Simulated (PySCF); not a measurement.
## C$_{2}$H$_{7}$B: polarizability calculation

C$_{2}$H$_{7}$B, SMILES [H]B([H])CC, computed with BLYP/cc-pVDZ, RKS (PySCF 2.14.0).

The geometry comes from this level: GFN2-xTB.

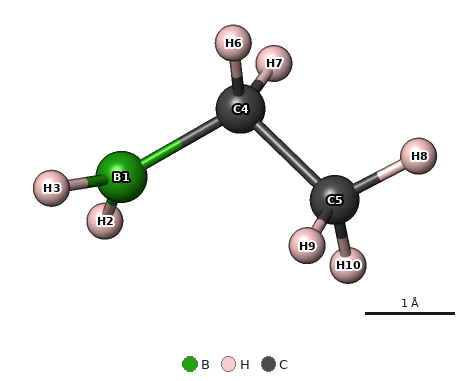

The structure as given in the input (ball-and-stick view, seen at a tilt; atoms are numbered from 1 in the order of the input).

### Input file (run.py)
```python
import numpy
from pyscf import gto, dft
from pyscf.prop.polarizability import rks

mol = gto.M(
    atom='''
B    0.618890   1.165580   0.551600
H    1.788030   1.159240   0.515370
H    0.047570   2.183780   0.484540
C   -0.174350  -0.193390   0.610760
C   -0.334140  -0.718690  -0.829460
H   -1.172780  -0.090260   1.039920
H    0.349070  -0.960890   1.184490
H   -0.877930  -1.661160  -0.831080
H   -0.883130  -0.003590  -1.438210
H    0.638770  -0.880620  -1.287920
''',
    max_memory=1860,
    verbose=3,
    charge=0,
    basis='cc-pvdz',
)

mf = dft.RKS(mol, xc='blyp')
mf.conv_tol = 1e-10
mf.grids.level = 1
mf.kernel()
if not mf.converged:
    mf = mf.newton().run(mf.mo_coeff, mf.mo_occ)

energy = mf.e_tot
print('E = %.10f Eh' % energy)
pol = rks.Polarizability(mf)
alpha = pol.polarizability()
print('isotropic polarizability %.4f bohr^3' % (numpy.trace(alpha) / 3))
alpha_w = pol.polarizability_with_freq(freq=0.0774)
```

Run on 1 thread of Arm Neoverse V1, 24 GiB of memory available, shared host.

Command:
```bash
OMP_NUM_THREADS=1 python run.py
```

### What the program printed
```
converged SCF energy = -105.160222505428
E = -105.1602225054 Eh
isotropic polarizability 36.9835 bohr^3
```

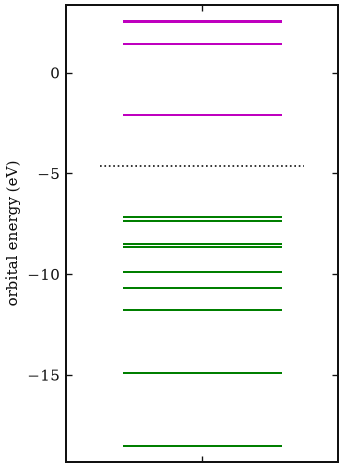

Orbital energies near the frontier; the dotted line parts filled from empty levels, and levels within 0.02 eV of each other stand side by side. Highest filled −7.15 eV, lowest empty −2.08 eV, 5.07 eV apart.

### Results in brief

| quantity | value |
| --- | --- |
| outcome | converged |
| total energy | −105.160223 hartree |
| basis functions | 77 |
| HOMO | −7.15 eV |
| LUMO | −2.08 eV |
| dipole moment | 0.76 D |
| wall time | 57 s |
| peak memory | 0.27 GiB |
